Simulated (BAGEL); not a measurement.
**UHF/3-21G (density fitting with qzvpp-jkfit) run of C2H5Se (SMILES CC[Se])**

Aim: the vertical ionisation energy of C2H5Se at UHF/3-21G (density fitting with qzvpp-jkfit), from 2 runs. 

The results are computed with BAGEL 1.2.2.

5 further runs of the same task are left out: 3 that didn't finish, 2 set aside as unsound or not needed.

**1. The system as given**

The species is C2H5Se (8 atoms), meant as a doublet with charge 0. As SMILES, `CC[Se]`. The coordinates come from a PBE0-D4/def2-TZVP relaxation.

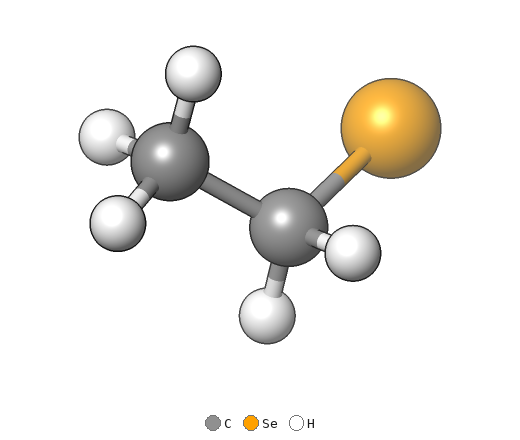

The structure, seen from a chosen angle (carbon grey, selenium orange, hydrogen white).

**2. The energy at UHF/3-21G (density fitting with qzvpp-jkfit)**

Input file input.json:

```json
{ "bagel" : [

{
  "title" : "molecule",
  "basis" : "3-21g",
  "df_basis" : "qzvpp-jkfit",
  "angstrom" : true,
  "geometry" : [
    { "atom" : "C", "xyz" : [   -0.432900,    0.597300,   -0.339800 ] },
    { "atom" : "C", "xyz" : [    0.259000,   -0.618900,    0.234700 ] },
    { "atom" : "Se", "xyz" : [    2.013800,   -0.281400,    0.993700 ] },
    { "atom" : "H", "xyz" : [   -1.411600,    0.324300,   -0.747000 ] },
    { "atom" : "H", "xyz" : [    0.156800,    1.042800,   -1.142700 ] },
    { "atom" : "H", "xyz" : [   -0.584300,    1.361600,    0.424400 ] },
    { "atom" : "H", "xyz" : [    0.412600,   -1.399400,   -0.516300 ] },
    { "atom" : "H", "xyz" : [   -0.321300,   -1.083300,    1.037400 ] }
  ]
},
{ "title" : "uhf", "nopen" : 1 },
{ "title" : "print", "file" : "orbitals.molden", "orbitals" : true }

]}
```

Launch:

```bash
$ BAGEL_NUM_THREADS=1 BAGEL input.json > input.out
```

The program printed:

```text
* using 1 threads per process

  ===============================================================
  ===============================================================

  *** Geometry ***

  { "atom" : "C", "xyz" : [     -0.818062,      1.128733,     -0.642129 ] },
  { "atom" : "C", "xyz" : [      0.489439,     -1.169551,      0.443519 ] },
  { "atom" : "Se", "xyz" : [      3.805530,     -0.531769,      1.877821 ] },
  { "atom" : "H", "xyz" : [     -2.667537,      0.612838,     -1.411625 ] },
  { "atom" : "H", "xyz" : [      0.296309,      1.970606,     -2.159390 ] },
  { "atom" : "H", "xyz" : [     -1.104167,      2.573051,      0.802000 ] },
  { "atom" : "H", "xyz" : [      0.779701,     -2.644483,     -0.975666 ] },
  { "atom" : "H", "xyz" : [     -0.607169,     -2.047140,      1.960402 ] },

  Number of auxiliary basis functions:      506

  Since a DF basis is specified, we compute 2- and 3-index integrals:
    o Being stored without compression. Storage requirement is 0.010 GB

  Number of basis functions:       50
  Number of electrons      :       51

    * METHOD: MOLECULE                             0.19

  *** Open-shell HF ***

  === Nuclear Repulsion ===
   160.0947899103

      * DIIS with orbital gradients will be used.

  === UHF iteration (3-21g) ===
      0      -2466.63815607          0.02676650           0.08
      1      -2466.68010029          0.00698679           0.08
      2      -2466.68407443          0.00308926           0.08
      3      -2466.68468741          0.00070318           0.08
      4      -2466.68481381          0.00015745           0.08
      5      -2466.68482924          0.00006370           0.08
      6      -2466.68483745          0.00000778           0.08
      7      -2466.68484042          0.00000303           0.08
      8      -2466.68484243          0.00000141           0.08
      9      -2466.68484352          0.00000073           0.08
     10      -2466.68484378          0.00000034           0.08
     11      -2466.68484379          0.00000023           0.08
     12      -2466.68484379          0.00000021           0.08
     13      -2466.68484379          0.00000020           0.08
     14      -2466.68484379          0.00000020           0.08
     15      -2466.68484379          0.00000020           0.08
     16      -2466.68484379          0.00000018           0.08
     17      -2466.68484379          0.00000012           0.08
     18      -2466.68484379          0.00000005           0.08
     19      -2466.68484379          0.00000002           0.08
     20      -2466.68484379          0.00000001           0.08
     21      -2466.68484379          0.00000001           0.09
    * SCF iteration converged.

    * S^2 (UHF) is 0.7539

    * Permanent dipole moment:
           (    0.544401,     0.096363,     0.237351) a.u.

    * METHOD: UHF                                  1.92

    * METHOD: PRINT                                0.01

  ===============================================================
```

Run time: 2.3 s. Hardware: 1 thread of Arm Neoverse V1, shared host.

**3. The singlet cation at the same level**

Input file job.json:

```json
{ "bagel" : [

{
  "title" : "molecule",
  "basis" : "3-21g",
  "df_basis" : "qzvpp-jkfit",
  "angstrom" : true,
  "geometry" : [
    { "atom" : "C", "xyz" : [   -0.432900,    0.597300,   -0.339800 ] },
    { "atom" : "C", "xyz" : [    0.259000,   -0.618900,    0.234700 ] },
    { "atom" : "Se", "xyz" : [    2.013800,   -0.281400,    0.993700 ] },
    { "atom" : "H", "xyz" : [   -1.411600,    0.324300,   -0.747000 ] },
    { "atom" : "H", "xyz" : [    0.156800,    1.042800,   -1.142700 ] },
    { "atom" : "H", "xyz" : [   -0.584300,    1.361600,    0.424400 ] },
    { "atom" : "H", "xyz" : [    0.412600,   -1.399400,   -0.516300 ] },
    { "atom" : "H", "xyz" : [   -0.321300,   -1.083300,    1.037400 ] }
  ]
},
{ "title" : "hf", "charge" : 1 },
{ "title" : "print", "file" : "orbitals.molden", "orbitals" : true }

]}
```

Launch:

```bash
$ BAGEL_NUM_THREADS=1 BAGEL job.json > job.out
```

The program printed:

```text
* using 1 threads per process

  ===============================================================
  ===============================================================

  *** Geometry ***

  { "atom" : "C", "xyz" : [     -0.818062,      1.128733,     -0.642129 ] },
  { "atom" : "C", "xyz" : [      0.489439,     -1.169551,      0.443519 ] },
  { "atom" : "Se", "xyz" : [      3.805530,     -0.531769,      1.877821 ] },
  { "atom" : "H", "xyz" : [     -2.667537,      0.612838,     -1.411625 ] },
  { "atom" : "H", "xyz" : [      0.296309,      1.970606,     -2.159390 ] },
  { "atom" : "H", "xyz" : [     -1.104167,      2.573051,      0.802000 ] },
  { "atom" : "H", "xyz" : [      0.779701,     -2.644483,     -0.975666 ] },
  { "atom" : "H", "xyz" : [     -0.607169,     -2.047140,      1.960402 ] },

  Number of auxiliary basis functions:      506

  Since a DF basis is specified, we compute 2- and 3-index integrals:
    o Being stored without compression. Storage requirement is 0.010 GB

  Number of basis functions:       50
  Number of electrons      :       51

    * METHOD: MOLECULE                             0.19

  *** RHF ***

  === Nuclear Repulsion ===
   160.0947899103

      * DIIS with orbital gradients will be used.

  === RHF iteration (3-21g) ===
      0      -2466.26270191          0.01407979           0.04
      1      -2466.32664868          0.00432744           0.04
      2      -2466.33237907          0.00174089           0.04
      3      -2466.33344517          0.00052315           0.04
      4      -2466.33359573          0.00022998           0.04
      5      -2466.33363865          0.00005883           0.04
      6      -2466.33364065          0.00001115           0.04
      7      -2466.33364073          0.00000296           0.04
      8      -2466.33364073          0.00000059           0.04
      9      -2466.33364073          0.00000032           0.04
     10      -2466.33364073          0.00000027           0.04
     11      -2466.33364074          0.00000026           0.04
     12      -2466.33364074          0.00000026           0.04
     13      -2466.33364074          0.00000025           0.04
     14      -2466.33364074          0.00000023           0.04
     15      -2466.33364074          0.00000014           0.04
     16      -2466.33364075          0.00000006           0.04
     17      -2466.33364075          0.00000003           0.04
     18      -2466.33364075          0.00000002           0.04
     19      -2466.33364075          0.00000001           0.04
    * SCF iteration converged.

    * Permanent dipole moment:
           (    0.196116,     0.312943,     0.028985) a.u.

    * METHOD: HF                                   0.94

    * METHOD: PRINT                                0.01

  ===============================================================
```

It took 1.3 s on 1 thread of Arm Neoverse V1, shared host.

**4. Outcome**

At UHF/3-21G (density fitting with qzvpp-jkfit):

| quantity | value |
| --- | --- |
| doublet C2H5Se: total energy | -2466.68484 Eh |
| doublet C2H5Se: dipole moment | 1.53 D |
| doublet C2H5Se: ⟨S²⟩ | 0.754 |
| singlet cation: total energy | -2466.33364 Eh |
| singlet cation: HOMO energy | -16.76 eV |
| singlet cation: LUMO energy | -8.64 eV |
| singlet cation: HOMO–LUMO gap | 8.12 eV |
| vertical ionisation energy (to the singlet cation) | 9.557 eV |

**Reading.** Removing an electron at fixed nuclei costs 9.56 eV (220 kcal/mol). Only the singlet of the ionised species was computed; a triplet could lie lower.
